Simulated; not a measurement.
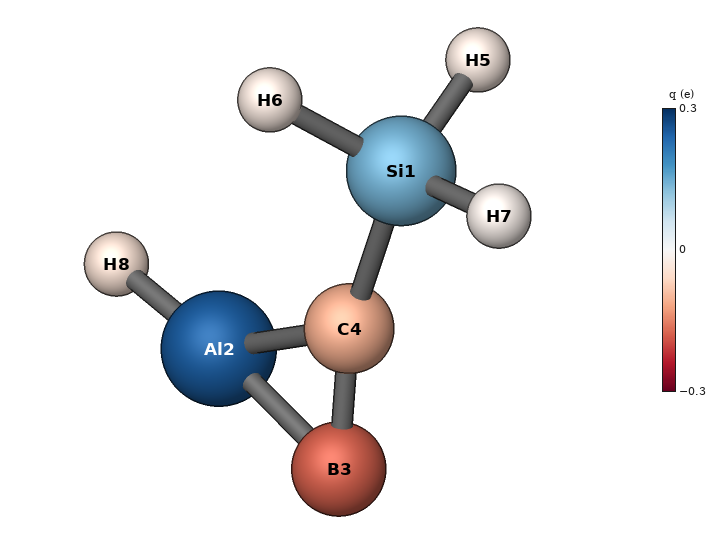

Atoms are coloured by their Mulliken charges. Computed geometry: PBE0-D4/def2-TZVP optimisation. No frequency run is at hand to confirm it as a minimum. Properties computed with RKS PBE0-D4/def2-TZVP.

List the Mulliken charges.

| atom | value (e) |
| --- | --- |
| Si1 | 0.14 |
| Al2 | 0.25 |
| B3 | −0.18 |
| C4 | −0.11 |
| H5 | −0.03 |
| H6 | −0.03 |
| H7 | −0.02 |
| H8 | −0.04 |

Mulliken values depend strongly on the basis set and can even reverse the polarity of a bond.

Timing: the PBE0-D4/def2-TZVP run behind this (8 atoms in its input) needed 17 s (wall time) on 2 threads of Intel Xeon Platinum 8488C. The host was shared, and the program was a development build.
